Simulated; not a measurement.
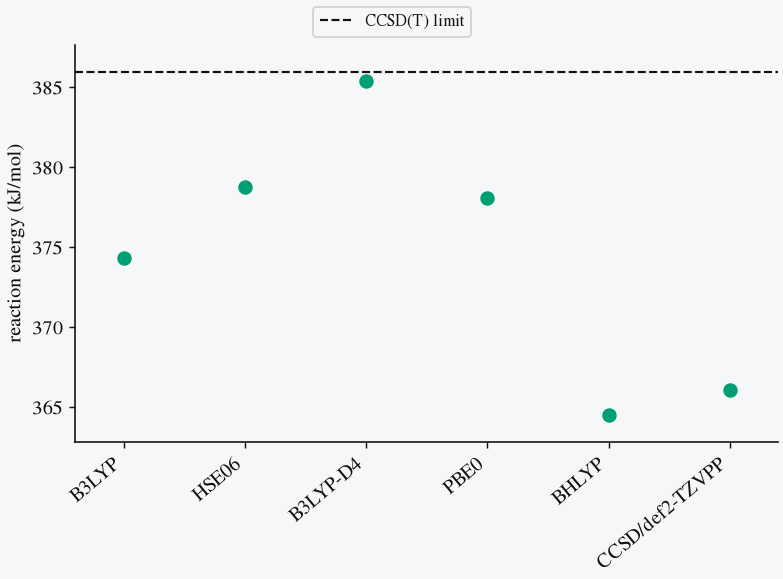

Electronic reaction energy of C₂H₈GeO₂ (C[O][GeH2][O]C) → CH₂ ([CH2]) [triplet] + CH₆GeO₂ (C[O][GeH2][OH]) (SMILES in brackets) at several levels (functionals in def2-TZVPP unless a basis is named), isolated molecules at PBE0-D4 triple-zeta geometries, minima by their frequencies, no zero-point or thermal terms. The line is frozen-core CCSD(T) at the basis limit (MP2 extrapolated from triple and quadruple zeta, plus CCSD(T) less MP2 in a smaller set). No dispersion term is added to B3LYP, HSE06, PBE0 and BHLYP. The distance of CCSD/def2-TZVPP to the limit includes basis error. The limit lies 8.6 kJ/mol from CCSD(T)/def2-TZVPP, so the line itself is uncertain by a part of that.

Q: What do zero-point energy and temperature add?

A: Zero-point change −29.6 kJ/mol; at 298.15 K and 1 bar the CCSD(T) limit plus thermal terms gives an enthalpy of reaction of 362.5 and a free energy of 313.2 kJ/mol (harmonic PBE0-D4 modes, ideal gas).

Q: Which level comes closest to the line (CCSD(T) limit), and which misses most?

A: Closest B3LYP-D4 (385.4 kJ/mol), against 385.9 kJ/mol; farthest BHLYP (364.5 kJ/mol).

Known limits of this run: no scalar relativity up to krypton; outer-core shells are correlated without core-valence functions, which makes the correlated values less sure; one conformer of each flexible molecule; other spin states of the triplet species weren't compared here.
